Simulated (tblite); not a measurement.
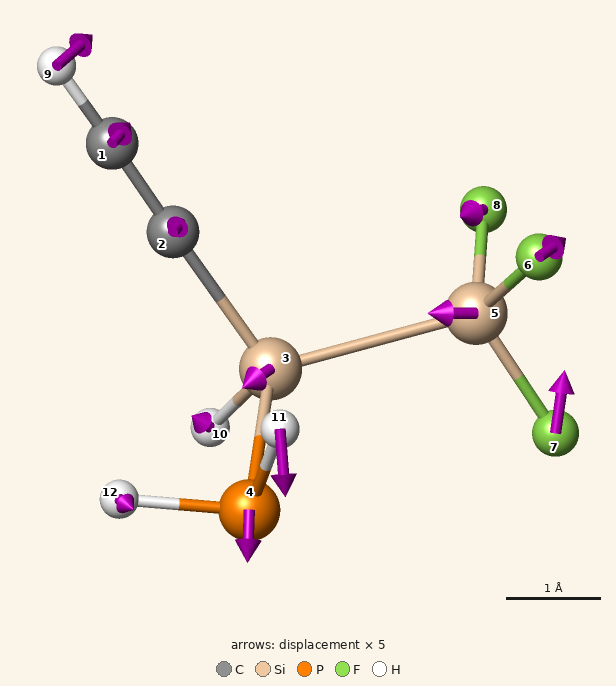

A relaxation of C₂H₄F₃PSi₂. The starting structure is drawn; purple arrows show the displacements, 5 times their true length. The two geometries are superimposed by the best rigid fit.

Style: ball-and-stick. Shown at a tilt.

Method: tblite 0.8.0, GFN2-xTB geometry optimisation, gas phase. 

### Describe the change and its energy.

After 45 geometry steps the energy has fallen by 4.47 kcal/mol. The atom that moves furthest after the best rigid fit is H11 (0.15 Å). By element the largest moves are H 0.15 Å, F 0.14 Å, Si 0.12 Å, P 0.11 Å, C 0.09 Å. Some distances before and after: P4–H11 1.421 → 1.387 Å, Si3–Si5 2.312 → 2.284 Å, Si5–F8 1.616 → 1.589 Å, P4–H12 1.406 → 1.385 Å. Bond angles that change, for instance: Si3–Si5–F6 110.7° → 118.2°, C2–Si3–P4 105.0° → 112.3°, F6–Si5–F7 108.6° → 102.3°. Cost: 0.58 s on 1 thread of Arm Neoverse N1 (shared host).
